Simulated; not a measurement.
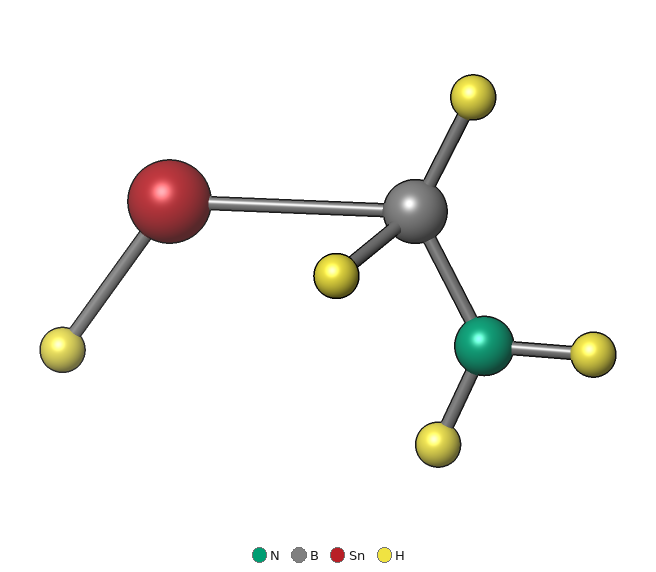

Starting geometry of the run.

The calculation was set up as follows.

```yaml
crystal:
  periodic: [false, false, false]
  atoms:
    - {symbol: N, position_ang: [-0.993964, 0.949517, -0.743564]}
    - {symbol: B, position_ang: [0.147312, 0.822217, -0.005872]}
    - {symbol: Sn, position_ang: [0.788125, -1.263313, 0.651040]}
    - {symbol: H, position_ang: [-1.607632, 0.206941, -1.042233]}
    - {symbol: H, position_ang: [-1.309710, 1.860582, -1.053722]}
    - {symbol: H, position_ang: [0.846389, 1.720309, 0.327728]}
    - {symbol: H, position_ang: [0.385751, 0.070276, -0.842670]}
    - {symbol: H, position_ang: [-0.051139, -2.704358, 0.301354]}
basis:
  gaussian: {orbitals: def2-SVP}
total_charge: 1
hamiltonian: {xc: pbe, dispersion: d4}
relax: {f_tol: 0.03, max_steps: 250}
```

It was started with:

```sh
dft run in.yaml --threads 2 --pin off --events-out ev --progress --plain --max-ram 4352MiB
```

Result (its end):

```
mean field -8067.58055935 eV, -296.4781171537 hartree, gradient 9.9e-6 eV, S^2 0.000000; 1 other end points of the search recorded, 0 dependent functions left out
the calculation of the forces begins
reference -8067.58059491 eV, -296.4781184602 hartree; 19, 19 occupied and 60, 60 virtual orbitals, 907 factors
Total energy: -8067.71345798 eV, -296.4830010882 hartree
Atom 0 at    -0.966683     0.720202    -0.578633 Å, force     0.001045    -0.013455    -0.006112 eV/Å
Atom 1 at     0.420235     0.937444    -0.478156 Å, force    -0.007828     0.002199    -0.014531 eV/Å
Atom 2 at     0.292578    -1.149987     1.070420 Å, force     0.004656     0.005067    -0.006705 eV/Å
Atom 3 at    -1.390299    -0.059640    -1.097264 Å, force    -0.001105     0.008654     0.003807 eV/Å
Atom 4 at    -1.643960     1.459083    -0.347622 Å, force     0.004880    -0.001087    -0.000410 eV/Å
Atom 5 at     0.920494     1.958146    -0.082081 Å, force     0.000182    -0.003499     0.013725 eV/Å
Atom 6 at     1.133353    -0.065744    -0.734673 Å, force    -0.001490    -0.002557     0.005106 eV/Å
Atom 7 at    -0.560585    -2.137333    -0.159931 Å, force    -0.000340     0.004678     0.005120 eV/Å
Dipole moment:    -0.370178     0.291450    -0.265416 e Å
```

Cost: the calculation behind this (8 atoms in its input) took 16 s on 2 threads of Arm Neoverse V2. The host was shared, so the time is rough. The program was a development build.
